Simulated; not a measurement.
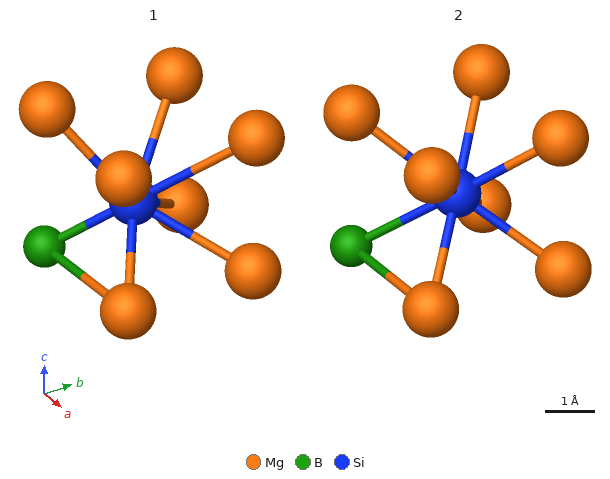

Two geometries of a defect cell of composition Mg63BSi32 (cell charge +1), drawn at one scale. One is the start of a relaxation, the other its converged end. The picture is a ball-and-stick view of the atoms within 4.2 Å of the atom that moves most (axes of the cell of the calculation (origin shifted)), seen from a free direction.

All numbers below come from DFT, PBEsol, PAW, plane waves. Settings: plane-wave cutoff 420 eV; k-point mesh 1 × 1 × 1; mesh shifted by (0.25, 0.25, 0.25); collinear spin; atoms relaxed in a fixed cell; force threshold 0.03 eV/Å; at most 80 steps.

Which one is relaxed?

Answer. Structure 1 is the relaxed one. The atoms of the start lie slightly off their symmetric places, so part of the fall in energy undoes that. The largest moves, 0.45 Å, are those of Si atoms. By element the largest moves are Si 0.45 Å, Mg 0.13 Å, B 0.05 Å. The cell doesn't change. Among the contacts that change: Mg–Si 2.751 → 3.208 Å, B–Si 2.718 → 2.324 Å, B–Mg 3.115 → 3.269 Å, Mg–Si 2.729 → 2.874 Å. Among the angles between lasting bonds that change: Mg–Si–Mg 177.7° → 161.1°, Mg–Si–Mg 177.3° → 161.2°, Mg–Si–Mg 108.7° → 118.0°. After 5 geometry steps the energy has fallen by 1.242 eV per cell of the calculation. Largest force component: 0.72 eV/Å at the start, 0.03 eV/Å at the end. The program noted that the starting moments weren't kept. The run took 9.9 s on 1 × NVIDIA GB200 with 8 threads of Arm Neoverse-V2, peak memory 2.3 GiB.

Limits of the set-up: the cell is charged, on a uniform background, and energies carry no finite-size correction.
